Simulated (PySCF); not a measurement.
**C₂H₄O₂Si: NMR shifts and electronic excitations at several levels of theory**

Aim: compute the NMR shifts and electronic excitations of C₂H₄O₂Si (`O=C[SiH2]C=O`) at several levels, and see how far they spread and what each costs.

Programs: PySCF 2.14.0, with density-fitted response routines of our own. Each step states its level of theory. These are calculated values for one molecule in the gas phase, unless marked as measured. Atoms are numbered from 0 throughout.

## Step 1: Starting geometry

9 atoms, charge 0, multiplicity 1; geometry from: GFN2-xTB. The atoms were then displaced at random by about 0.01 Å, so the start is not that level's minimum.

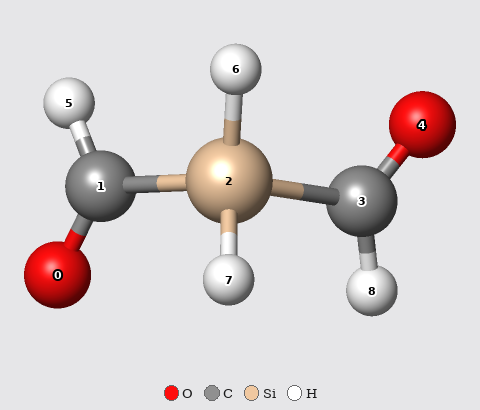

The starting geometry (oxygen red, carbon grey, silicon light orange, hydrogen white), atoms numbered; sticks join atoms by distance.

## Step 2: Optimising the geometry at PBE0-D3(BJ)/def2-SVP

What the job is given:

```
{"job": {"xc": "PBE0", "basis": "def2-SVP", "d3": "d3bj", "grid": 1, "shake": 0.01, "kind": "geom"}, "charge": 0, "multiplicity": 1}
O     -1.769180    -1.299910     0.908780
C     -1.404400    -0.685150    -0.068350
Si    -0.168860     0.778690     0.014890
C      1.587960    -0.111280     0.015600
O      2.291730    -0.159210    -0.939150
H     -1.753030    -0.989890    -1.075040
H     -0.291400     1.607440    -1.166280
H     -0.276170     1.471200     1.298470
H      1.841170    -0.629040     0.977350
```

The run is started by

```bash
$ OMP_NUM_THREADS=1 python probes_run.py task.json out
```

This one command runs all jobs of the session in turn.

Output:

```text
step   0  E = -517.85927662  max force = 0.027682
step   1  E = -517.86124028  max force = 0.012963
step   2  E = -517.86152033  max force = 0.002150
step   3  E = -517.86156951  max force = 0.003819
step   4  E = -517.86164015  max force = 0.002729
step   5  E = -517.86167477  max force = 0.001277
step   6  E = -517.86169589  max force = 0.001111
step   7  E = -517.86172330  max force = 0.001816
step   8  E = -517.86173136  max force = 0.000934
step   9  E = -517.86174088  max force = 0.000861
step  10  E = -517.86174061  max force = 0.000428
optimisation converged
```

It took 28 s on 1 thread of Arm Neoverse V2, shared host; peak memory 0.39 GiB.

Step by step:

| step | energy from step 0 (eV) | largest force component (eV/Å) |
| --- | --- | --- |
| 0 | 0.0000 | 1.4235 |
| 1 | -0.0534 | 0.6666 |
| 2 | -0.0611 | 0.1106 |
| 3 | -0.0624 | 0.1964 |
| 4 | -0.0643 | 0.1403 |
| 5 | -0.0653 | 0.0657 |
| 6 | -0.0658 | 0.0571 |
| 7 | -0.0666 | 0.0934 |
| 8 | -0.0668 | 0.0480 |
| 9 | -0.0671 | 0.0443 |
| 10 | -0.0670 | 0.0220 |

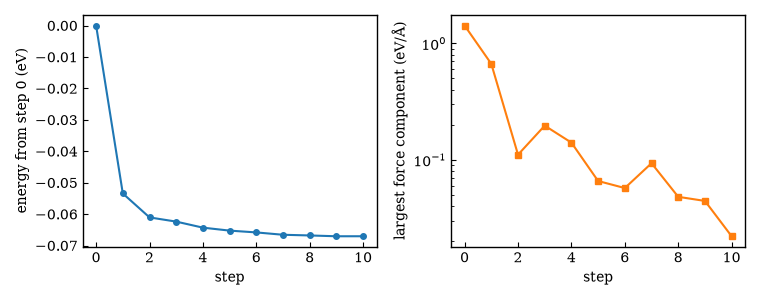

Energy and force, step by step.

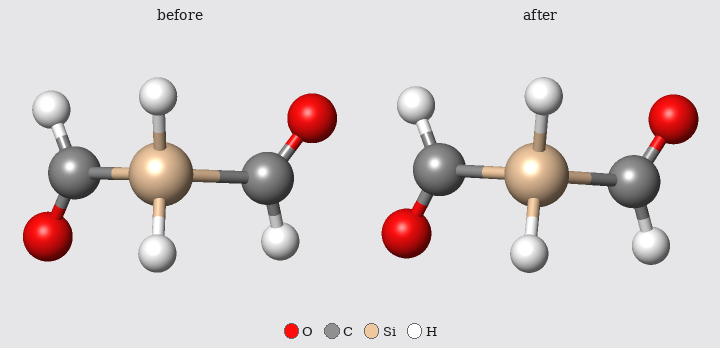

The geometry before (left) and after (right).

Close pairs (by a distance rule), those that changed most:

| bond | before (Å) | after (Å) | change (Å) |
| --- | --- | --- | --- |
| Si2–H6 | 1.448 | 1.490 | +0.042 |
| Si2–C3 | 1.969 | 1.936 | -0.033 |
| Si2–H7 | 1.462 | 1.490 | +0.028 |
| C1–Si2 | 1.917 | 1.937 | +0.020 |
| C1–H5 | 1.108 | 1.126 | +0.017 |
| C3–O4 | 1.187 | 1.204 | +0.017 |
| O0–C1 | 1.211 | 1.205 | -0.006 |
| C3–H8 | 1.121 | 1.126 | +0.005 |

The end geometry stands in the next job.

| at the end point | value |
| --- | --- |
| point group (found at 0.08 Å tolerance) | C1 |
| rotational constants (GHz, main isotopes) | 8.169, 2.148, 1.913 |
| dipole moment (D) | 1.34 |

## Step 3: Nuclear shieldings: PBE0/6-31G*

What the job is given:

```
{"job": {"kind": "nmr", "xc": "PBE0", "basis": "6-31G*", "pop": true}, "charge": 0, "multiplicity": 1}
O     -1.951164    -1.052633     0.875264
C     -1.480620    -0.540511    -0.108291
Si    -0.059945     0.769847     0.026968
C      1.563713    -0.284606     0.061265
O      2.201317    -0.496827    -0.937605
H     -1.831132    -0.849081    -1.132355
H     -0.031010     1.658731    -1.168251
H     -0.231572     1.516621     1.305193
H      1.878835    -0.736170     1.043308
```

With the program's defaults for keys left out, this is: GIAO PBE0/6-31G* NMR shielding, non-relativistic, gas phase.

Output:

```text
coarse grid: 8448 points
cycle   1  E = -517.9378606588  dE =  6.029e-01  |g| = 9.953e-01  |ddm| = 2.932e+00
cycle   2  E = -517.0492653976  dE =  8.886e-01  |g| = 2.297e+00  |ddm| = 2.490e+00
cycle   3  E = -518.1464341562  dE = -1.097e+00  |g| = 5.487e-02  |ddm| = 1.840e+00
cycle   4  E = -518.1469838601  dE = -5.497e-04  |g| = 3.857e-02  |ddm| = 1.016e-01
cycle   5  E = -518.1473523295  dE = -3.685e-04  |g| = 9.499e-03  |ddm| = 3.783e-02
cycle   6  E = -518.1473709765  dE = -1.865e-05  |g| = 4.191e-03  |ddm| = 1.117e-02
cycle   7  E = -518.1473739084  dE = -2.932e-06  |g| = 1.815e-03  |ddm| = 3.505e-03
final grid: 78248 points
cycle   8  E = -518.0962606226  dE =  1.544e-05  |g| = 1.295e-02  |ddm| = 1.408e-02
cycle   9  E = -518.0961475530  dE =  1.131e-04  |g| = 2.727e-02  |ddm| = 2.424e-02
cycle  10  E = -518.0962936336  dE = -1.461e-04  |g| = 9.114e-04  |ddm| = 1.715e-02
cycle  11  E = -518.0962938603  dE = -2.266e-07  |g| = 5.741e-05  |ddm| = 1.032e-03
cycle  12  E = -518.0962938612  dE = -9.246e-10  |g| = 4.095e-05  |ddm| = 1.171e-04
cycle  13  E = -518.0962938615  dE = -2.774e-10  |g| = 2.672e-05  |ddm| = 4.644e-05
converged SCF energy = -518.0962938615

GIAO shielding tensors (ppm)
atom      isotropic    diamagn.    paramagn.     s11        s22        s33       span
  0 O     -526.253     394.271    -920.524  -1506.482   -474.852    402.574   1909.056
  1 C      -23.667     252.771    -276.438   -123.141    -53.853    105.992    229.133
  2 Si     459.498     883.471    -423.973    421.217    447.316    509.960     88.742
  3 C      -22.986     252.691    -275.677   -121.326    -53.306    105.675    227.000
  4 O     -522.855     393.998    -916.853  -1495.965   -473.661    401.060   1897.025
  5 H       20.050      27.005      -6.955     15.213     20.655     24.283      9.070
  6 H       27.430      29.382      -1.951     24.867     26.378     31.046      6.179
  7 H       27.424      29.339      -1.915     24.766     26.549     30.957      6.191
  8 H       20.130      27.145      -7.015     15.376     20.663     24.350      8.974
```

Run time: 5.3 s. Hardware: 1 thread of Arm Neoverse V2, shared host; peak memory 0.44 GiB.

Shifts follow as δ = σ(reference) − σ, with reference shieldings (ppm) from runs at the same level and on the same kind of geometry: ¹H TMS 31.96, ¹³C TMS 194.1, ²⁹Si TMS 418.1, ¹⁷O H2O 324.2. The references are single molecules in the gas phase, so shifts against H2O, NH3, PH3, H3PO4 or CFCl3 are not on the usual liquid scales and can be off by tens of ppm. Atoms listed in one row are averaged.

| atoms | environment | σ (ppm) | δ (ppm) |
| --- | --- | --- | --- |
| C1, C3 | carbonyl carbon | -23.3 | 217.5 |
| H5, H8 | hydrogen on a carbonyl carbon | 20.09 | 11.87 |
| H6, H7 | hydrogen on a silicon bonded to 2 C | 27.43 | 4.54 |
| O0, O4 | carbonyl oxygen | -524.6 | 848.7 |
| Si2 | silicon bonded to 2 C, 2 H | 459.5 | -41.4 |

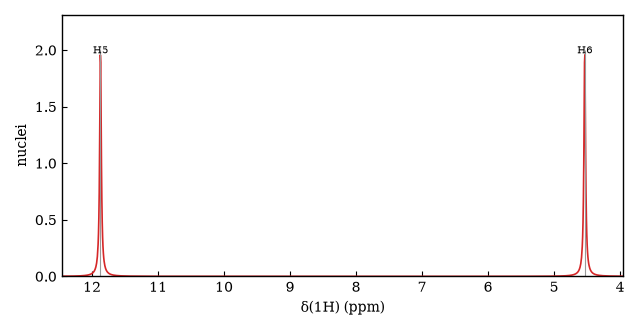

¹H lines at the computed shifts, without couplings. Lines are broadened to a width of 0.03 ppm (Lorentzian).

Charges from the same density, by scheme (e):

| atoms | Mulliken | IAO | Hirshfeld | ESP fit |
| --- | --- | --- | --- | --- |
| O0, O4 | -0.33 | -0.34 | -0.20 | -0.38 |
| C1, C3 | 0.02 | 0.02 | 0.06 | 0.34 |
| Si2 | 0.41 | 0.61 | 0.30 | 0.14 |

IAO charges:

| atom | value (e) |
| --- | --- |
| O0 | -0.34 |
| C1 | 0.02 |
| Si2 | 0.61 |
| C3 | 0.02 |
| O4 | -0.34 |
| H5 | 0.10 |
| H6 | -0.09 |
| H7 | -0.09 |
| H8 | 0.10 |

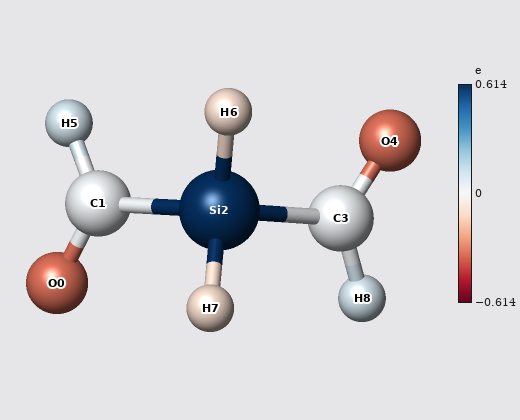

IAO charges, as colours on the atoms.

Mayer bond orders: O0–C1 1.91, C1–Si2 0.87, Si2–C3 0.87, C3–O4 1.91.

## Step 4: NMR shieldings: PBE0/6-311+G(2d,p)

Same as in step 3 but for these lines:

```diff
@@ -1,2 +1,2 @@
-{"job": {"kind": "nmr", "xc": "PBE0", "basis": "6-31G*", "pop": true}, "charge": 0, "multiplicity": 1}
+{"job": {"kind": "nmr", "xc": "PBE0", "basis": "6-311+G(2d,p)", "pop": true}, "charge": 0, "multiplicity": 1}
 O     -1.951164    -1.052633     0.875264
```

With the program's defaults for keys left out, this is: GIAO PBE0/6-311+G(2d,p) NMR shielding, non-relativistic, gas phase.

Output:

```text
coarse grid: 8448 points
cycle   1  E = -517.9916736802  dE =  5.876e-01  |g| = 1.003e+00  |ddm| = 2.393e+00
cycle   2  E = -517.0609033753  dE =  9.308e-01  |g| = 2.370e+00  |ddm| = 2.133e+00
cycle   3  E = -518.1917133089  dE = -1.131e+00  |g| = 5.351e-02  |ddm| = 1.629e+00
cycle   4  E = -518.1922005887  dE = -4.873e-04  |g| = 3.418e-02  |ddm| = 7.825e-02
cycle   5  E = -518.1924622134  dE = -2.616e-04  |g| = 1.027e-02  |ddm| = 2.851e-02
cycle   6  E = -518.1924852604  dE = -2.305e-05  |g| = 3.257e-03  |ddm| = 9.294e-03
cycle   7  E = -518.1924865455  dE = -1.285e-06  |g| = 2.155e-03  |ddm| = 2.707e-03
final grid: 78248 points
cycle   8  E = -518.2025978768  dE =  2.305e-06  |g| = 1.450e-02  |ddm| = 2.279e-02
cycle   9  E = -518.2024609101  dE =  1.370e-04  |g| = 3.072e-02  |ddm| = 2.109e-02
cycle  10  E = -518.2026342147  dE = -1.733e-04  |g| = 1.033e-03  |ddm| = 1.544e-02
cycle  11  E = -518.2026344343  dE = -2.195e-07  |g| = 2.631e-04  |ddm| = 9.025e-04
cycle  12  E = -518.2026344502  dE = -1.591e-08  |g| = 3.366e-05  |ddm| = 2.133e-04
cycle  13  E = -518.2026344505  dE = -2.819e-10  |g| = 1.618e-05  |ddm| = 3.777e-05
converged SCF energy = -518.2026344505

GIAO shielding tensors (ppm)
atom      isotropic    diamagn.    paramagn.     s11        s22        s33       span
  0 O     -578.355     386.733    -965.088  -1609.376   -519.954    394.264   2003.640
  1 C      -49.099     251.881    -300.980   -156.801    -85.114     94.618    251.419
  2 Si     413.167     880.866    -467.699    376.699    406.910    455.891     79.192
  3 C      -48.317     252.153    -300.470   -154.854    -84.500     94.403    249.257
  4 O     -574.316     386.537    -960.854  -1596.941   -518.139    392.131   1989.072
  5 H       19.202      28.516      -9.313     14.073     20.208     23.326      9.253
  6 H       26.776      28.602      -1.825     24.560     25.772     29.997      5.437
  7 H       26.745      28.547      -1.802     24.434     25.934     29.868      5.434
  8 H       19.289      28.634      -9.345     14.183     20.262     23.422      9.239
```

Run time: 12 s. Hardware: 1 thread of Arm Neoverse V2, shared host; peak memory 0.76 GiB.

In short: δ C1 235.1, O0 902.9, Si2 -68.7, H5 12.26, H6 4.75 ppm (means over like atoms).

## Step 5: Shielding tensors: PBE0/def2-SVP

Same as in step 4 but for these lines:

```diff
@@ -1,2 +1,2 @@
-{"job": {"kind": "nmr", "xc": "PBE0", "basis": "6-311+G(2d,p)", "pop": true}, "charge": 0, "multiplicity": 1}
+{"job": {"kind": "nmr", "xc": "PBE0", "basis": "def2-SVP", "pop": true}, "charge": 0, "multiplicity": 1}
 O     -1.951164    -1.052633     0.875264
```

Method: GIAO PBE0/def2-SVP NMR shielding, non-relativistic, gas phase.

Output:

```text
coarse grid: 8448 points
cycle   1  E = -517.5660231435  dE =  5.682e-01  |g| = 9.976e-01  |ddm| = 3.149e+00
cycle   2  E = -516.6536842528  dE =  9.123e-01  |g| = 2.321e+00  |ddm| = 2.654e+00
cycle   3  E = -517.7755717712  dE = -1.122e+00  |g| = 4.761e-02  |ddm| = 1.987e+00
cycle   4  E = -517.7760049716  dE = -4.332e-04  |g| = 3.265e-02  |ddm| = 8.973e-02
cycle   5  E = -517.7762596514  dE = -2.547e-04  |g| = 9.690e-03  |ddm| = 3.524e-02
cycle   6  E = -517.7762784588  dE = -1.881e-05  |g| = 4.416e-03  |ddm| = 1.150e-02
cycle   7  E = -517.7762817991  dE = -3.340e-06  |g| = 1.762e-03  |ddm| = 3.815e-03
final grid: 78248 points
cycle   8  E = -517.8558586355  dE =  1.670e-05  |g| = 1.359e-02  |ddm| = 1.739e-02
cycle   9  E = -517.8557312636  dE =  1.274e-04  |g| = 2.883e-02  |ddm| = 2.714e-02
cycle  10  E = -517.8558944533  dE = -1.632e-04  |g| = 6.341e-04  |ddm| = 1.912e-02
cycle  11  E = -517.8558945637  dE = -1.104e-07  |g| = 8.034e-05  |ddm| = 8.480e-04
cycle  12  E = -517.8558945656  dE = -1.877e-09  |g| = 3.043e-05  |ddm| = 1.268e-04
cycle  13  E = -517.8558945657  dE = -1.567e-10  |g| = 2.391e-05  |ddm| = 4.368e-05
converged SCF energy = -517.8558945657

GIAO shielding tensors (ppm)
atom      isotropic    diamagn.    paramagn.     s11        s22        s33       span
  0 O     -562.554     393.227    -955.782  -1604.192   -494.053    410.581   2014.773
  1 C      -31.290     255.207    -286.497   -136.560    -63.575    106.264    242.824
  2 Si     465.586     882.433    -416.846    442.052    453.241    501.467     59.414
  3 C      -30.662     255.063    -285.726   -134.963    -62.946    105.923    240.886
  4 O     -559.185     392.845    -952.030  -1593.444   -492.693    408.581   2002.025
  5 H       19.857      28.420      -8.563     14.943     20.469     24.160      9.217
  6 H       26.994      29.207      -2.213     24.531     25.931     30.519      5.988
  7 H       26.969      29.148      -2.179     24.409     26.088     30.410      6.001
  8 H       19.934      28.544      -8.609     15.065     20.502     24.237      9.172
```

Wall time 5.7 s (1 thread of Arm Neoverse V2, shared host); peak memory 0.49 GiB.

In short: δ C1 224.7, O0 903.9, Si2 -58.4, H5 11.45, H6 4.36 ppm (means over like atoms).

## Step 6: NMR shieldings: PBE0/def2-TZVP

Same as in step 5 but for these lines:

```diff
@@ -1,2 +1,2 @@
-{"job": {"kind": "nmr", "xc": "PBE0", "basis": "def2-SVP", "pop": true}, "charge": 0, "multiplicity": 1}
+{"job": {"kind": "nmr", "xc": "PBE0", "basis": "def2-TZVP", "pop": true}, "charge": 0, "multiplicity": 1}
 O     -1.951164    -1.052633     0.875264
```

Level: GIAO PBE0/def2-TZVP NMR shielding, non-relativistic, gas phase.

Output:

```text
coarse grid: 8448 points
cycle   1  E = -518.0247312537  dE =  5.856e-01  |g| = 1.008e+00  |ddm| = 2.400e+00
cycle   2  E = -517.0996379958  dE =  9.251e-01  |g| = 2.373e+00  |ddm| = 2.353e+00
cycle   3  E = -518.2261759389  dE = -1.127e+00  |g| = 5.628e-02  |ddm| = 1.838e+00
cycle   4  E = -518.2266988834  dE = -5.229e-04  |g| = 3.921e-02  |ddm| = 9.092e-02
cycle   5  E = -518.2270510410  dE = -3.522e-04  |g| = 1.062e-02  |ddm| = 3.348e-02
cycle   6  E = -518.2270753255  dE = -2.428e-05  |g| = 3.581e-03  |ddm| = 1.070e-02
cycle   7  E = -518.2270769655  dE = -1.640e-06  |g| = 2.245e-03  |ddm| = 2.998e-03
final grid: 78248 points
cycle   8  E = -518.2233892041  dE =  3.039e-06  |g| = 1.379e-02  |ddm| = 2.267e-02
cycle   9  E = -518.2232649244  dE =  1.243e-04  |g| = 2.935e-02  |ddm| = 1.970e-02
cycle  10  E = -518.2234227193  dE = -1.578e-04  |g| = 9.934e-04  |ddm| = 1.448e-02
cycle  11  E = -518.2234229322  dE = -2.129e-07  |g| = 1.850e-04  |ddm| = 9.056e-04
cycle  12  E = -518.2234229401  dE = -7.934e-09  |g| = 3.824e-05  |ddm| = 1.490e-04
cycle  13  E = -518.2234229404  dE = -2.910e-10  |g| = 2.290e-05  |ddm| = 4.064e-05
converged SCF energy = -518.2234229404

GIAO shielding tensors (ppm)
atom      isotropic    diamagn.    paramagn.     s11        s22        s33       span
  0 O     -590.873     392.789    -983.662  -1637.921   -536.146    401.449   2039.369
  1 C      -49.954     247.699    -297.652   -157.958    -86.174     94.270    252.228
  2 Si     404.328     879.059    -474.731    366.904    397.467    448.613     81.708
  3 C      -49.138     247.644    -296.783   -155.935    -85.477     93.996    249.931
  4 O     -586.701     392.308    -979.009  -1625.106   -534.272    399.274   2024.380
  5 H       19.219      27.647      -8.428     14.085     20.188     23.384      9.299
  6 H       26.772      29.558      -2.787     24.571     25.767     29.977      5.407
  7 H       26.747      29.486      -2.739     24.448     25.946     29.845      5.397
  8 H       19.307      27.739      -8.431     14.208     20.244     23.469      9.261
```

It took 14 s on 1 thread of Arm Neoverse V2, shared host; peak memory 0.9 GiB.

Key values: δ C1 236.2, O0 921.4, Si2 -72.8, H5 12.22, H6 4.72 ppm (means over like atoms).

## Step 7: NMR shieldings: PBE0/cc-pVDZ

Same as in step 6 but for these lines:

```diff
@@ -1,2 +1,2 @@
-{"job": {"kind": "nmr", "xc": "PBE0", "basis": "def2-TZVP", "pop": true}, "charge": 0, "multiplicity": 1}
+{"job": {"kind": "nmr", "xc": "PBE0", "basis": "cc-pVDZ", "pop": true}, "charge": 0, "multiplicity": 1}
 O     -1.951164    -1.052633     0.875264
```

With the program's defaults for keys left out, this is: GIAO PBE0/cc-pVDZ NMR shielding, non-relativistic, gas phase.

Output:

```text
coarse grid: 8448 points
cycle   1  E = -517.9129528325  dE =  6.290e-01  |g| = 1.004e+00  |ddm| = 5.604e+00
cycle   2  E = -516.9900376355  dE =  9.229e-01  |g| = 2.335e+00  |ddm| = 3.687e+00
cycle   3  E = -518.1230764125  dE = -1.133e+00  |g| = 5.158e-02  |ddm| = 2.648e+00
cycle   4  E = -518.1235778954  dE = -5.015e-04  |g| = 3.642e-02  |ddm| = 1.966e-01
cycle   5  E = -518.1239027628  dE = -3.249e-04  |g| = 1.000e-02  |ddm| = 7.594e-02
cycle   6  E = -518.1239231834  dE = -2.042e-05  |g| = 4.510e-03  |ddm| = 1.745e-02
cycle   7  E = -518.1239266539  dE = -3.471e-06  |g| = 1.821e-03  |ddm| = 5.934e-03
final grid: 78248 points
cycle   8  E = -518.1317613945  dE =  1.596e-05  |g| = 1.291e-02  |ddm| = 3.584e-02
cycle   9  E = -518.1316475201  dE =  1.139e-04  |g| = 2.732e-02  |ddm| = 4.274e-02
cycle  10  E = -518.1317941112  dE = -1.466e-04  |g| = 9.150e-04  |ddm| = 2.932e-02
cycle  11  E = -518.1317943308  dE = -2.196e-07  |g| = 6.940e-05  |ddm| = 1.942e-03
cycle  12  E = -518.1317943323  dE = -1.486e-09  |g| = 2.982e-05  |ddm| = 1.776e-04
cycle  13  E = -518.1317943324  dE = -1.442e-10  |g| = 2.458e-05  |ddm| = 6.268e-05
converged SCF energy = -518.1317943324

GIAO shielding tensors (ppm)
atom      isotropic    diamagn.    paramagn.     s11        s22        s33       span
  0 O     -555.321     397.664    -952.986  -1578.217   -489.143    401.395   1979.611
  1 C      -28.048     251.284    -279.333   -130.809    -61.460    108.124    238.934
  2 Si     474.358     884.773    -410.415    445.974    464.214    512.886     66.912
  3 C      -27.366     251.181    -278.547   -129.099    -60.812    107.812    236.911
  4 O     -551.592     397.373    -948.966  -1566.612   -487.717    399.552   1966.164
  5 H       19.315      28.135      -8.820     14.239     20.012     23.695      9.457
  6 H       26.924      29.623      -2.699     24.478     25.812     30.484      6.006
  7 H       26.904      29.564      -2.660     24.341     25.989     30.382      6.040
  8 H       19.400      28.256      -8.856     14.376     20.052     23.772      9.396
```

Wall time 6.2 s (1 thread of Arm Neoverse V2, shared host); peak memory 0.51 GiB.

In short: δ C1 224.5, O0 896.8, Si2 -55.8, H5 11.93, H6 4.38 ppm (means over like atoms).

## Step 8: Shielding tensors: PBE0/cc-pVTZ

Same as in step 7 but for these lines:

```diff
@@ -1,2 +1,2 @@
-{"job": {"kind": "nmr", "xc": "PBE0", "basis": "cc-pVDZ", "pop": true}, "charge": 0, "multiplicity": 1}
+{"job": {"kind": "nmr", "xc": "PBE0", "basis": "cc-pVTZ", "pop": true}, "charge": 0, "multiplicity": 1}
 O     -1.951164    -1.052633     0.875264
```

With the program's defaults for keys left out, this is: GIAO PBE0/cc-pVTZ NMR shielding, non-relativistic, gas phase.

Output:

```text
coarse grid: 8448 points
cycle   1  E = -518.0187462280  dE =  5.880e-01  |g| = 1.010e+00  |ddm| = 5.729e+00
cycle   2  E = -517.1054573079  dE =  9.133e-01  |g| = 2.367e+00  |ddm| = 3.437e+00
cycle   3  E = -518.2199250728  dE = -1.114e+00  |g| = 5.842e-02  |ddm| = 2.463e+00
cycle   4  E = -518.2204689713  dE = -5.439e-04  |g| = 4.150e-02  |ddm| = 1.803e-01
cycle   5  E = -518.2208611814  dE = -3.922e-04  |g| = 1.091e-02  |ddm| = 7.183e-02
cycle   6  E = -518.2208862817  dE = -2.510e-05  |g| = 3.901e-03  |ddm| = 1.709e-02
cycle   7  E = -518.2208883388  dE = -2.057e-06  |g| = 2.245e-03  |ddm| = 5.557e-03
final grid: 78248 points
cycle   8  E = -518.2150050417  dE =  3.363e-06  |g| = 1.455e-02  |ddm| = 4.965e-02
cycle   9  E = -518.2148687049  dE =  1.363e-04  |g| = 3.089e-02  |ddm| = 4.404e-02
cycle  10  E = -518.2150421855  dE = -1.735e-04  |g| = 1.010e-03  |ddm| = 3.048e-02
cycle  11  E = -518.2150424131  dE = -2.277e-07  |g| = 1.791e-04  |ddm| = 1.754e-03
cycle  12  E = -518.2150424205  dE = -7.362e-09  |g| = 4.241e-05  |ddm| = 2.903e-04
cycle  13  E = -518.2150424208  dE = -2.908e-10  |g| = 3.011e-05  |ddm| = 8.039e-05
converged SCF energy = -518.2150424208

GIAO shielding tensors (ppm)
atom      isotropic    diamagn.    paramagn.     s11        s22        s33       span
  0 O     -588.858     399.891    -988.749  -1632.411   -530.619    396.455   2028.867
  1 C      -46.831     244.692    -291.523   -152.216    -82.929     94.653    246.870
  2 Si     428.683     887.570    -458.887    391.828    425.111    469.112     77.283
  3 C      -46.023     244.501    -290.524   -150.186    -82.257     94.374    244.559
  4 O     -584.795     399.428    -984.223  -1619.774   -528.820    394.209   2013.983
  5 H       19.105      28.202      -9.096     14.040     19.953     23.323      9.283
  6 H       26.840      29.086      -2.246     24.611     25.842     30.068      5.457
  7 H       26.815      29.048      -2.233     24.481     26.025     29.939      5.458
  8 H       19.189      28.342      -9.153     14.160     20.003     23.404      9.244
```

Run time: 18 s. Hardware: 1 thread of Arm Neoverse V2, shared host; peak memory 0.93 GiB.

In short: δ C1 233.7, O0 921.7, Si2 -68.7, H5 12.14, H6 4.46 ppm (means over like atoms).

(Continued in part 2 of 2.)
